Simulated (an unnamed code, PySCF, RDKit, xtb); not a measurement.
**Which structure has the formula C2H2N−?**

Given the formula C2H2N− (charge -1) and nothing else, which arrangement of the atoms is the most stable in the gas at 298.15 K, and what are its properties?

The funnel: GFN2-xTB relaxations, single points with a density functional, relaxations at B3LYP-D3(BJ)/def2-SVPD, harmonic vibrations, and a last energy at a higher level. All values are calculated.

4 further runs of the same task are left out: 4 set aside as unsound or not needed.

### 1 Possible bonding patterns

All bonding patterns within simple valence rules are listed by program: one Lewis structure each, at most two rings and one unusual centre or charged pair. O–O, O–halogen and N–halogen bonds and N–N–N chains are not drawn. That gives 9 candidates.

```tsv
label	SMILES	spin
c179	[C-]#CN	singlet
c257	C=C=[N-]	singlet
c511	[C-]#[N+][CH2-]	singlet
c535	[C-]1=NC1	singlet
c611	C1=C[N-]1	singlet
c703	[C-]1=[C-][NH2+]1	singlet
c746	C#C[NH-]	singlet
c865	[C-]1=CN1	singlet
c988	[CH-]=[N+]=[CH-]	singlet
```

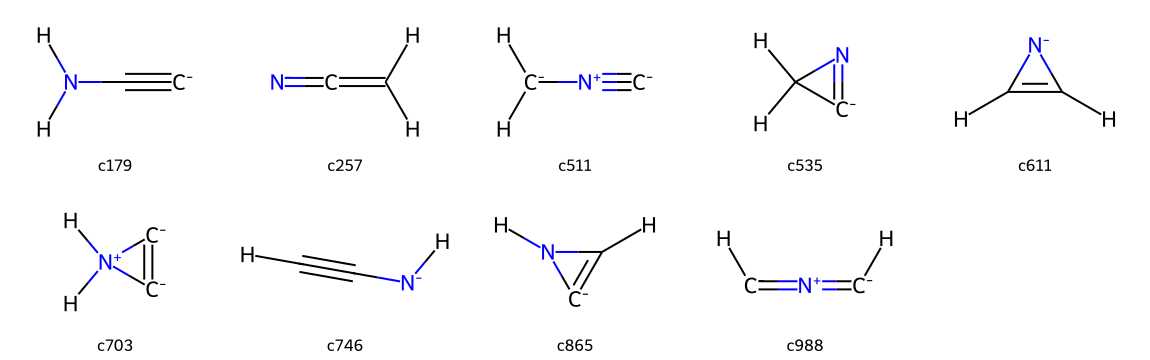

Structural formulas of the candidates.

Candidates are built by distance geometry, with a force field where one applies, in up to four conformers (letters a to d). 16 starts with atoms placed at random are added, to find patterns that the rules miss.

### 2 Cheap relaxation of all starts

All 25 starts are relaxed the same way. One of them, c658 (atoms placed at random), in full:

File start.xyz:

```xyz
5
c658
C     -0.176930     0.470600    -0.365760
C      1.420200    -0.210130     0.477600
N     -1.440520     0.042350    -0.849600
H      0.537470     1.435560    -0.668290
H     -1.357290     0.519590     0.000240
```

Command:

```
$ xtb start.xyz --gfn 2 --opt --chrg -1
```

The program printed (excerpt; [...] marks lines left out):

```text
* xtb version 6.7.1
[...]
          :  # basis functions                  14          :
[...]
          :  # electrons                        16          :
[...]
          :  Hamiltonian                  GFN2-xTB          :
[...]
          :  net charge                         -1          :
          :  unpaired electrons                  0          :
[...]
   *** convergence criteria satisfied after 18 iterations ***
[...]
   *** GEOMETRY OPTIMIZATION CONVERGED AFTER 28 ITERATIONS ***
[...]
   *** convergence criteria satisfied after 3 iterations ***
[...]
         ::                     SUMMARY                     ::
         :::::::::::::::::::::::::::::::::::::::::::::::::::::
         :: total energy              -8.284214221227 Eh    ::
         :: gradient norm              0.000230820335 Eh/a0 ::
         :: HOMO-LUMO gap              5.119951659769 eV    ::
         ::.................................................::
         :: SCC energy                -8.443774152587 Eh    ::
         :: -> isotropic ES            0.171942005467 Eh    ::
         :: -> anisotropic ES          0.014702706979 Eh    ::
         :: -> anisotropic XC          0.007976904384 Eh    ::
         :: -> dispersion             -0.002114275627 Eh    ::
         :: repulsion energy           0.159559931359 Eh    ::
         :: add. restraining           0.000000000000 Eh    ::
         :: total charge              -1.000000000000 e     ::
         :::::::::::::::::::::::::::::::::::::::::::::::::::::
[...]
         8        2.0000           -0.0556042              -1.5131 (HOMO)
         9                          0.1325506               3.6069 (LUMO)
[...]
     #   Z          covCN         q      C6AA      α(0)
     1   6 C        1.891    -0.014    31.483     9.062
     2   6 C        1.908    -0.334    41.606    10.417
     3   7 N        1.770    -0.544    35.764     8.855
     4   1 H        0.926    -0.111     5.978     3.823
     5   1 H        0.859     0.003     3.027     2.726
[...]
     #   Z sym  total        # sym  WBO       # sym  WBO       # sym  WBO
 ---------------------------------------------------------------------------
     1   6 C    3.946 --     2 C    2.439     3 N    1.491
     2   6 C    3.750 --     1 C    2.439     4 H    0.952     3 N    0.316
     3   7 N    2.784 --     1 C    1.491     5 H    0.953     2 C    0.316
     4   1 H    0.988 --     2 C    0.952
     5   1 H    1.000 --     3 N    0.953
 ---------------------------------------------------------------------------
[...]
molecular dipole:
                 x           y           z       tot (Debye)
 q only:        0.466      -0.495       0.792
   full:        0.504      -0.079       0.941       2.720
molecular quadrupole (traceless):
[...]
          | TOTAL ENERGY               -8.284214221227 Eh   |
          | GRADIENT NORM               0.000230820335 Eh/α |
          | HOMO-LUMO GAP               5.119951659769 eV   |
           -------------------------------------------------
[...]
```

### 3 Distinct minima at GFN2-xTB

25 of the 25 relaxations converged; 16 ended on a minimum already found. 9 distinct structures remain:

```tsv
label	start	SMILES after	spin	energy (kcal/mol)
c257a	drawn and random	C=C=[N-]	singlet	0.0
c746a	drawn and random	C#C[NH-]	singlet	23.7
c871	random and drawn	[C-]#[N+][CH2-]	singlet	35.3
c535a	drawn and random	[C-]1=NC1	singlet	37.9
c988a	drawn	[CH-]=[N+]=[CH-]	singlet	53.0
c179a	drawn	[C-]#CN	singlet	60.6
c611a	drawn and random	C1=C[N-]1	singlet	61.4
c426	random and drawn	[C-]1=CN1	singlet	66.2
c703a	drawn	[C-]1=[C-][NH2+]1	singlet	125.6
```

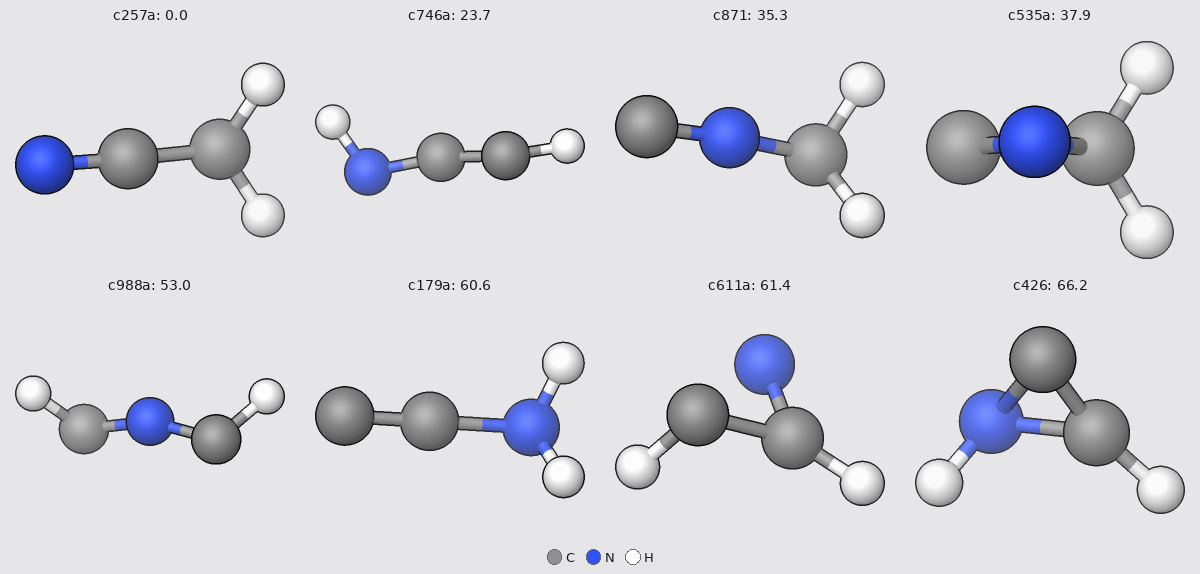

The 8 lowest minima that did not fall apart, with their GFN2-xTB energies in kcal/mol.

### 4 Single points on the low minima

A choice of the minima (the low ones first, few conformers of a pattern, up to a cap) and the lowest that fell apart get a single point at r2SCAN-D4/def2-SVPD on the tight-binding geometry, and one at HF/STO-3G for comparison. The lowest singlets are also tried as triplets at the same geometry (label ending in t). The first, c257a:

File input.yaml:

```yaml
basis:
  gaussian:
    orbitals: def2-SVPD
crystal:
  periodic: [false, false, false]
  atoms:
    - {symbol: C, position_ang: [-1.600219, 1.327039, -0.855125]}
    - {symbol: C, position_ang: [-0.289620, 1.059244, -0.683748]}
    - {symbol: "N", position_ang: [0.834189, 0.717778, -0.584012]}
    - {symbol: H, position_ang: [-1.897759, 2.014102, -1.647374]}
    - {symbol: H, position_ang: [-2.257573, 1.316860, 0.014363]}
total_charge: -1
hamiltonian:
  xc: {name: r2SCAN}
  dispersion: d4
scf:
  lower_state_search: "off"
```

Command:

```
$ dft run input.yaml --threads 1 --pin off --max-ram 2610MiB --events-out events.jsonl --progress --plain --runs-dir runs
```

The program printed (excerpt; [...] marks lines left out):

```text
Warning: RAYON_NUM_THREADS=1 ignored (pool sized by the plan → 1); use --threads N
Functional definition: r2SCAN
  name "r2SCAN"
[...]
641 factors; their error is unknown
[...]
mean field -3590.98419253 eV, -131.9662350190 hartree, gradient 8.4e-7 eV, S^2 0.000000; 0 other end points of the search recorded, 0 dependent functions left out
reference -3590.98420195 eV, -131.9662353651 hartree; 11, 11 occupied and 65, 65 virtual orbitals, 641 factors
Total energy: -3591.00190892 eV, -131.9668860842 hartree
Checks for a lower state left out: stability, starts, cluster_reference, orbital_swaps, neighbouring_geometries, increment
```

It took 2.1 s on 1 thread of Intel Xeon at 2.50GHz (Skylake/Cascade Lake), shared host.

Relative energies in kcal/mol, each column from its lowest structure that stays in one piece:

```tsv
label	SMILES	spin	GFN2-xTB	HF/STO-3G	r2SCAN-D4/def2-SVPD
c257a	C=C=[N-]	singlet	0.0	0.0	0.0
c746a	C#C[NH-]	singlet	23.7	51.1	27.8
c871	[C-]#[N+][CH2-]	singlet	35.3	35.6	31.6
c535a	[C-]1=NC1	singlet	37.9	29.6	43.6
c257at	C=C=[N-]	triplet	–	–	70.5
c871t	[C-]#[N+][CH2-]	triplet	–	–	102.7
c746at	C#C[NH-]	triplet	–	–	105.1
```

### 5 Refinement at B3LYP-D3(BJ)/def2-SVPD

3 candidates are relaxed at B3LYP-D3(BJ)/def2-SVPD (chosen among the lowest in one piece). The first, c257a:

File input.yaml:

```yaml
crystal:
  periodic: [false, false, false]
  atoms:
    - {symbol: C, position_ang: [-1.600219, 1.327039, -0.855125]}
    - {symbol: C, position_ang: [-0.289620, 1.059244, -0.683748]}
    - {symbol: N, position_ang: [0.834189, 0.717778, -0.584012]}
    - {symbol: H, position_ang: [-1.897759, 2.014102, -1.647374]}
    - {symbol: H, position_ang: [-2.257573, 1.316860, 0.014363]}
basis:
  gaussian:
    orbitals: def2-SVPD
total_charge: -1
hamiltonian:
  xc: {name: B3LYP}
  dispersion: d3bj
scf:
  lower_state_search: off
relax:
  f_tol: 0.003
```

Command:

```
$ dft run input.yaml --threads 1 --pin off --max-ram 2610MiB --events-out events.jsonl --progress --plain --runs-dir runs
```

The program printed (excerpt; [...] marks lines left out):

```text
Warning: RAYON_NUM_THREADS=1 ignored (pool sized by the plan → 1); use --threads N
[...]
Functional definition: B3LYP
  name "B3LYP"
[...]
641 factors; their error is unknown
[...]
mean field -3593.35340926 eV, -132.0533021278 hartree, gradient 3.8e-6 eV, S^2 0.000000; 0 other end points of the search recorded, 0 dependent functions left out
[...]
reference -3593.35363827 eV, -132.0533105437 hartree; 11, 11 occupied and 65, 65 virtual orbitals, 641 factors
relax step   1: F+E_penalty+E_count = -3593.46371034 eV  Δ(F+E_penalty+E_count) = +0.000e0 eV  max|allowed force component| = 1.820e0 eV/Å  Δτ_max = 0.0000 Å  (15 SCF iters, accepted)
[...]
relax step   5: F+E_penalty+E_count = -3593.51968883 eV  Δ(F+E_penalty+E_count) = -2.484e-4 eV  max|allowed force component| = 1.245e-2 eV/Å  Δτ_max = 0.0070 Å  (22 SCF iters, accepted)
[...]
relax step   6: F+E_penalty+E_count = -3593.51969410 eV  Δ(F+E_penalty+E_count) = -5.269e-6 eV  max|allowed force component| = 2.929e-3 eV/Å  Δτ_max = 0.0010 Å  (14 SCF iters, accepted)
Total energy: -3593.51992883 eV, -132.0594216093 hartree
Atom 0 at    -1.641215     1.287333    -0.880692 Å, force    -0.001508    -0.002021    -0.001154 eV/Å
Atom 1 at    -0.284854     1.022525    -0.698225 Å, force     0.002509     0.002929     0.001704 eV/Å
Atom 2 at     0.858690     0.742586    -0.568189 Å, force    -0.000730    -0.001619    -0.000796 eV/Å
Atom 3 at    -1.891579     2.040655    -1.637020 Å, force     0.000022     0.000671    -0.000627 eV/Å
Atom 4 at    -2.252024     1.341924     0.028230 Å, force    -0.000294     0.000040     0.000873 eV/Å
Dipole moment:    -0.220655     0.229052     0.048353 e Å
Checks for a lower state left out: stability, starts, cluster_reference, orbital_swaps, neighbouring_geometries, increment
```

Wall time 11 s (1 thread of Intel Xeon at 2.50GHz (Skylake/Cascade Lake), shared host).

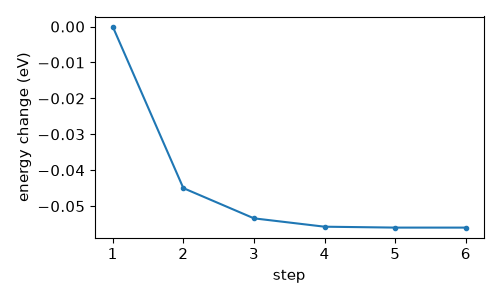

Energy along the run, all evaluated steps.

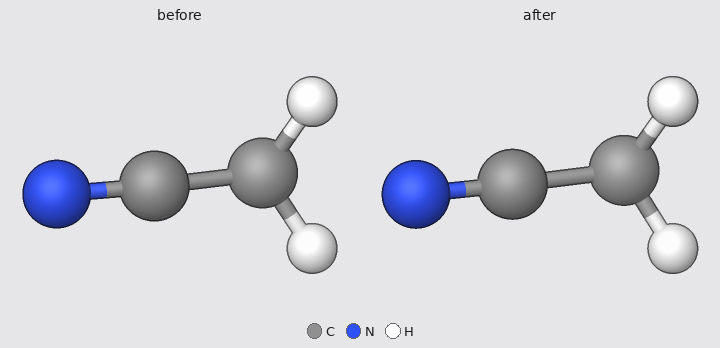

Before and after, at one scale.

After the run. Bond lengths: C1–C2 1.394 Å, C2–N3 1.184 Å, C1–H4 1.096 Å, C1–H5 1.096 Å. Angles: C1–C2–N3 177.0°, C2–C1–H4 116.3°, C2–C1–H5 116.3°, H4–C1–H5 114.2°.

### 6 Ranking at B3LYP-D3(BJ)/def2-SVPD

```tsv
label	spin	r2SCAN-D4/def2-SVPD (kcal/mol)	B3LYP-D3(BJ)/def2-SVPD, relaxed (kcal/mol)	time
c257a	singlet	0.0	0.0	11 s
c746a	singlet	27.8	26.7	30 s
c871	singlet	31.6	31.7	17 s
```

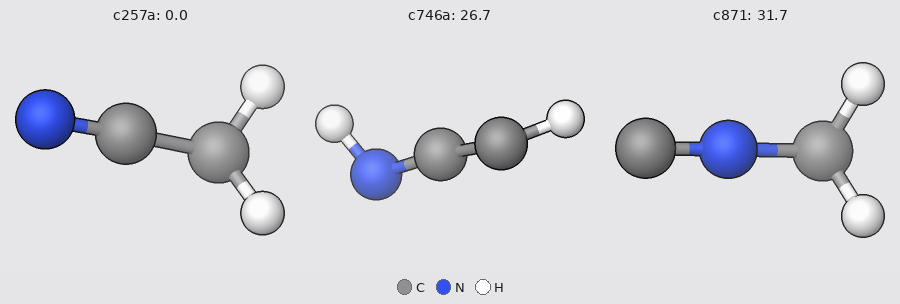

The relaxed structures, with energies at B3LYP-D3(BJ)/def2-SVPD in kcal/mol.

### 7 Vibrations and thermal terms

The lowest few in one piece go on as finalists. Harmonic vibrations at B3LYP-D3(BJ)/def2-SVPD test each finalist and give the zero-point energy and the thermal terms. The first, c257a:

File input.yaml:

```yaml
crystal:
  periodic: [false, false, false]
  atoms:
    - {symbol: C, position_ang: [-1.641215, 1.287333, -0.880692]}
    - {symbol: C, position_ang: [-0.284854, 1.022525, -0.698225]}
    - {symbol: N, position_ang: [0.858690, 0.742586, -0.568189]}
    - {symbol: H, position_ang: [-1.891579, 2.040655, -1.637020]}
    - {symbol: H, position_ang: [-2.252024, 1.341924, 0.028230]}
basis:
  gaussian:
    orbitals: def2-SVPD
total_charge: -1
scf:
  lower_state_search: off
hamiltonian:
  xc: {name: B3LYP}
  dispersion: d3bj
phonons: {}
```

Command:

```
$ dft run input.yaml --threads 1 --pin off --max-ram 2610MiB --events-out events.jsonl --progress --plain --runs-dir runs
```

The program printed (excerpt; [...] marks lines left out):

```text
Warning: RAYON_NUM_THREADS=1 ignored (pool sized by the plan → 1); use --threads N
[... 2 set-up lines as earlier in the session ...]
[...]
641 factors; their error is unknown
[...]
mean field -3593.40990230 eV, -132.0553782089 hartree, gradient 9.5e-6 eV, S^2 0.000000; 0 other end points of the search recorded, 0 dependent functions left out
[...]
reference -3593.41013698 eV, -132.0553868330 hartree; 11, 11 occupied and 65, 65 virtual orbitals, 641 factors
[...]
641 factors; their error is unknown
mean field -3593.40971869 eV, -132.0553714611 hartree, gradient 1.9e-6 eV, S^2 0.000000; 0 other end points of the search recorded, 0 dependent functions left out
[...]
reference -3593.40995338 eV, -132.0553800859 hartree; 11, 11 occupied and 65, 65 virtual orbitals, 641 factors
[...]
641 factors; their error is unknown
[...]
mean field -3593.40982285 eV, -132.0553752890 hartree, gradient 2.9e-6 eV, S^2 0.000000; 0 other end points of the search recorded, 0 dependent functions left out
[...]
reference -3593.41005749 eV, -132.0553839121 hartree; 11, 11 occupied and 65, 65 virtual orbitals, 641 factors
Total energy: -3593.51992880 eV, -132.0594216081 hartree
Atom 0 at    -1.641215     1.287333    -0.880692 Å, force    -0.001482    -0.002024    -0.001166 eV/Å
Atom 1 at    -0.284854     1.022525    -0.698225 Å, force     0.002415     0.002953     0.001699 eV/Å
Atom 2 at     0.858690     0.742586    -0.568189 Å, force    -0.000660    -0.001637    -0.000790 eV/Å
Atom 3 at    -1.891579     2.040655    -1.637020 Å, force     0.000022     0.000667    -0.000622 eV/Å
Atom 4 at    -2.252024     1.341924     0.028230 Å, force    -0.000296     0.000041     0.000879 eV/Å
Dipole moment:    -0.220654     0.229052     0.048353 e Å
Vibrations: 403.51 429.51 560.30 1034.96 1071.41 1401.08 2187.42 3076.79 3140.94 cm⁻¹, zero-point energy 0.824861 eV
Checks for a lower state left out: stability, starts, cluster_reference, orbital_swaps, neighbouring_geometries, increment
```

Run time: 51 s. Hardware: 1 thread of Intel Xeon at 2.50GHz (Skylake/Cascade Lake), shared host.

### 8 Zero-point energy and free-energy terms

At 298.15 K and 1 atm, ideal gas, rigid rotor and harmonic oscillator:

```tsv
label	SMILES	spin	point group	lowest mode (cm⁻¹)	zero-point (kcal/mol)	G − E (kcal/mol)
c257a	C=C=[N-]	singlet	Cs	404	19.0	4.2
c746a	C#C[NH-]	singlet	C1	468	19.0	3.9
c871	[C-]#[N+][CH2-]	singlet	Cs	341	19.1	4.2
```

Chiral structures get −RT ln 2 for their mirror image.

### 9 Last filter: a higher level

Each finalist gets a single point at CCSD(T)/def2-TZVPPD.

c257a, CCSD(T)/def2-TZVPPD:

Changes to input.yaml since step 7:

```diff
@@ -10,9 +10,6 @@
   gaussian:
-    orbitals: def2-SVPD
+    orbitals: def2-TZVPPD.json
 total_charge: -1
-scf:
-  lower_state_search: off
-hamiltonian:
-  xc: {name: B3LYP}
-  dispersion: d3bj
-phonons: {}
+correlation:
+  method: ccsd_t
+  frozen_orbitals: {H: 0, C: 1, "N": 1}
```

The basis set def2-TZVPPD is read from a file made from the Basis Set Exchange's data (not shown).

Command:

```
$ dft run input.yaml --threads 1 --pin off --max-ram 2610MiB --events-out events.jsonl --progress --plain --runs-dir runs
```

The program printed (excerpt; [...] marks lines left out):

```text
Warning: RAYON_NUM_THREADS=1 ignored (pool sized by the plan → 1); use --threads N
Functional definition: HF
  name "HF"
[...]
871 factors; integrals over basis functions are off by at most 8.3e-4 eV
[...]
mean field -3574.38912650 eV, -131.3563775910 hartree, gradient 2.6e-6 eV, S^2 0.000000; 0 other end points of the search recorded, 0 dependent functions left out
3 core orbitals not correlated: weight in the atoms' cores, before any rotation towards them, 1.000 or more for the frozen orbitals, at most 0.000 for the correlated occupied ones
reference -3574.38912650 eV, -131.3563775910 hartree; 8, 8 occupied and 134, 134 virtual orbitals, 871 factors
second order -14.37458291 eV of doubles, -0.00000000 eV of singles
cycle   1  -14.04725111 eV  change    3.3e-1 eV  update   1.0e-1
[...]
cycle  10  -14.56955683 eV  change    1.0e-5 eV  update   1.2e-5
perturbative correction -0.77360267 eV, -0.0284293738 hartree
Total energy: -3589.73228600 eV, -131.9202283027 hartree
```

Run time: 31 s. Hardware: 1 thread of Intel Xeon at 2.50GHz (Skylake/Cascade Lake), shared host; peak memory 0.91 GiB.

### 10 c746a at CCSD(T)/def2-TZVPPD

File input.yaml:

```yaml
crystal:
  periodic: [false, false, false]
  atoms:
    - {symbol: C, position_ang: [-1.290401, 1.939713, 0.278928]}
    - {symbol: C, position_ang: [-0.968683, 1.423325, -0.845567]}
    - {symbol: "N", position_ang: [-0.537642, 1.050788, -1.999118]}
    - {symbol: H, position_ang: [-2.260102, 1.838066, 0.768274]}
    - {symbol: H, position_ang: [-0.087550, 0.132508, -1.954442]}
basis:
  gaussian: {orbitals: def2-TZVPPD.json}
total_charge: -1
correlation: {method: ccsd_t, frozen_orbitals: {H: 0, C: 1, "N": 1}}
```

The basis set def2-TZVPPD is read from a file made from the Basis Set Exchange's data (not shown).

Command:

```
$ dft run input.yaml --threads 1 --pin off --max-ram 2610MiB --events-out events.jsonl --progress --plain --runs-dir runs
```

The program printed (excerpt; [...] marks lines left out):

```text
Warning: RAYON_NUM_THREADS=1 ignored (pool sized by the plan → 1); use --threads N
[... 2 set-up lines as earlier in the session ...]
[...]
870 factors; integrals over basis functions are off by at most 7.8e-4 eV
[...]
mean field -3572.94908025 eV, -131.3034568673 hartree, gradient 1.5e-6 eV, S^2 0.000000; 0 other end points of the search recorded, 0 dependent functions left out
3 core orbitals not correlated: weight in the atoms' cores, before any rotation towards them, 1.000 or more for the frozen orbitals, at most 0.000 for the correlated occupied ones
reference -3572.94908025 eV, -131.3034568673 hartree; 8, 8 occupied and 134, 134 virtual orbitals, 870 factors
second order -14.52240142 eV of doubles, -0.00000000 eV of singles
cycle   1  -14.16807732 eV  change    3.5e-1 eV  update   1.1e-1
[...]
cycle  12  -14.70366483 eV  change   -1.5e-5 eV  update   6.9e-6
perturbative correction -0.82933578 eV, -0.0304775279 hartree
Total energy: -3588.48208086 eV, -131.8742841113 hartree
```

Run time: 33 s. Hardware: 1 thread of Intel Xeon at 2.50GHz (Skylake/Cascade Lake), shared host; peak memory 0.91 GiB.

### 11 Free energies and the winner

Energies in kcal/mol from c257a; G adds the thermal terms to the CCSD(T)/def2-TZVPPD energy. The columns left of the relaxed level are at the tight-binding geometries.

```tsv
label	SMILES	spin	GFN2-xTB	HF/STO-3G	r2SCAN-D4/def2-SVPD	B3LYP-D3(BJ)/def2-SVPD	HF/def2-TZVPPD	MP2/def2-TZVPPD	CCSD(T)/def2-TZVPPD	G	share at equilibrium	T1
c257a	C=C=[N-]	singlet	0.0	0.0	0.0	0.0	0.0	0.0	0.0	0.0	100.0 %	0.015
c746a	C#C[NH-]	singlet	23.7	51.1	27.8	26.7	33.2	29.8	28.8	28.5	< 0.1 %	0.019
c871	[C-]#[N+][CH2-]	singlet	35.3	35.6	31.6	31.7	34.0	34.2	32.8	32.8	< 0.1 %	0.016
```

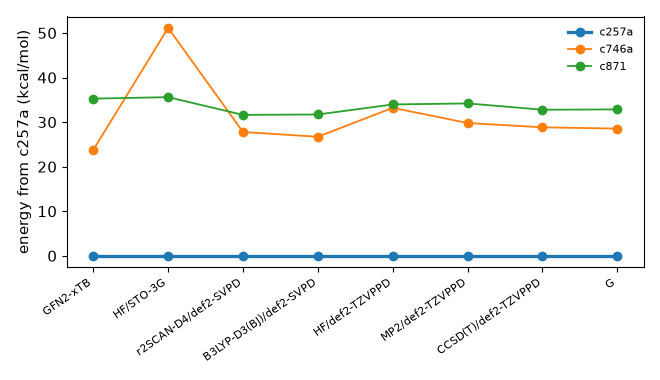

The finalists at each level, measured from c257a.

Lowest found: c257a, `C=C=[N-]`, a singlet of point group Cs. Bond lengths: C1–C2 1.394 Å, C2–N3 1.184 Å, C1–H4 1.096 Å, C1–H5 1.096 Å. Angles: C1–C2–N3 177.0°, C2–C1–H4 116.3°, C2–C1–H5 116.3°, H4–C1–H5 114.2°.

```xyz
5

C    -1.6412    1.2873   -0.8807
C    -0.2849    1.0225   -0.6982
N     0.8587    0.7426   -0.5682
H    -1.8916    2.0407   -1.6370
H    -2.2520    1.3419    0.0282
```

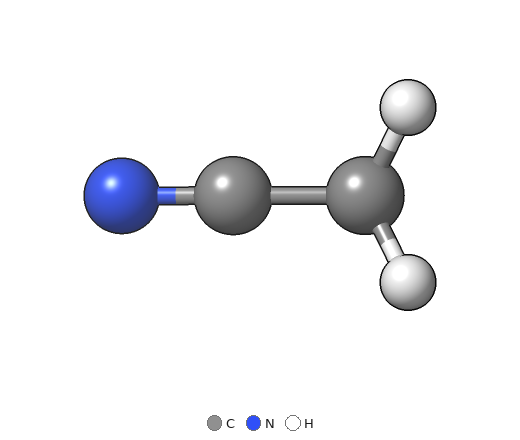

The lowest structure found, seen from a chosen angle (carbon grey, nitrogen blue, hydrogen white).

(Part 1 of 2 ends here.)
